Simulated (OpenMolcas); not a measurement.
# SiCNF2 (SMILES N#C[Si](F)F): UB3LYP/ANO-RCC-VDZP (DKH2, RICD fitting)

Wanted: the energy along one coordinate of SiCNF2. 

The results are computed with OpenMolcas 26.06.

1 further run of the same task is left out (set aside as unsound or not needed).

## 1. The system as given

The species is SiCNF2 (5 atoms), meant as a doublet with charge 0. As SMILES, `N#C[Si](F)F`. The shape is that of a PBE0-D4/def2-TZVP optimisation.

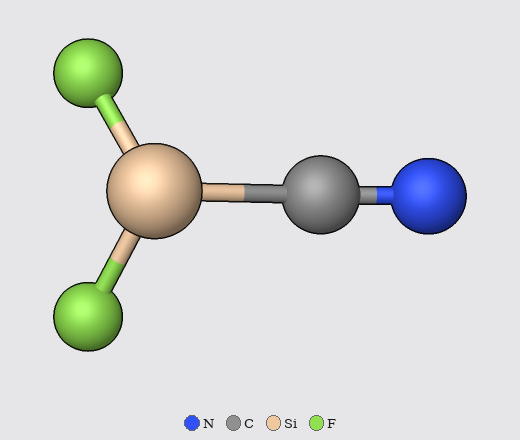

The structure, seen from a chosen angle (nitrogen blue, carbon grey, silicon light orange, fluorine green).

## 2. An energy scan at UB3LYP/ANO-RCC-VDZP (DKH2, RICD fitting)

File point1.xyz:

```xyz
5
R = 1.037
N      1.357662    -1.049959     1.288478
C      0.743000    -0.566400     0.607500
Si    -0.192800     0.214100    -0.773500
F     -1.655600    -0.382400    -0.757500
F     -0.270900     1.764900    -0.482300
```

File mol.inp:

```
* CF2NSi Kohn-Sham DFT
>>> EXPORT MOLCAS_PRINT=2

&GATEWAY
 Coord=point1.xyz
 Basis=ANO-RCC-VDZP
 Group=NoSym
 RICD

&SEWARD

&SCF
 UHF
 Spin=2
 KSDFT=B3LYP
 Iterations=100
 PrOrbitals=0
>>> ForEach K in (1, 2, 3, 4, 5, 6, 7, 8, 9)

&GATEWAY
 Coord=$CurrDir/point$K.xyz
 Basis=ANO-RCC-VDZP
 Group=NoSym
 RICD

&SEWARD

&SCF
 UHF
 Spin=2
 KSDFT=B3LYP
 Iterations=100
 PrOrbitals=0
 FileOrb=$Project.UhfOrb
>>> EndDo
```

Run with:

```
$ export MOLCAS_MEM=1860
$ pymolcas mol.inp > mol.log
```

What it wrote:

```text
--- Start Module: gateway ---
[...]
--- Stop Module: gateway /rc=_RC_ALL_IS_WELL_ ---
[...]
      Basis functions           74
[...]
       Convergence after  15 Iterations
[...]
::    Total KS-DFT energy                            -583.0144909718
[...]
       Convergence after   2 Iterations
[...]
::    Total KS-DFT energy                            -583.0144909718
[...]
--- Start Module: seward ---
[...]
--- Stop Module: seward /rc=_RC_ALL_IS_WELL_ ---
[...]
--- Start Module: scf ---
[...]
       Convergence after  13 Iterations
[...]
::    Total KS-DFT energy                            -582.7265430533
[...]
      Total spin, S                                     1.2715020476
[...]
      Total electronic charge=   45.000000
      Total            charge=   -0.000000
[...]
      Dipole Moment (debye):
      Origin of the operator (angstrom)=    0.0654   -0.0549    0.0260
                   X=  3.5253E-01               Y= -2.3074E-02               Z= -1.5936E+00           Total=  1.6323E+00
      Quadrupole Moment (debye*angstrom):
[...]
--- Stop Module: scf /rc=_RC_ALL_IS_WELL_ ---
[...]
```

Wall time 2.4 min (1 thread of AMD EPYC 7R43 (Zen 3), shared host); peak memory 0.088 GiB.

The scan, from its lowest point:

```csv
C2–N1 (Å),energy (kJ/mol)
1.037,113.9
1.152,0.0
1.268,53.9
1.441,257.6
1.671,516.6
1.959,714.7
2.305,822.2
2.766,860.2
3.457,869.9
```

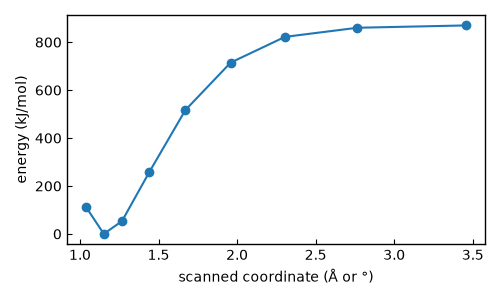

Energy along the scan.

## 3. Summary of results

Level: UB3LYP/ANO-RCC-VDZP (DKH2, RICD fitting).

```
                 quantity          value
lowest energy of the scan  -583.05786 Eh
```
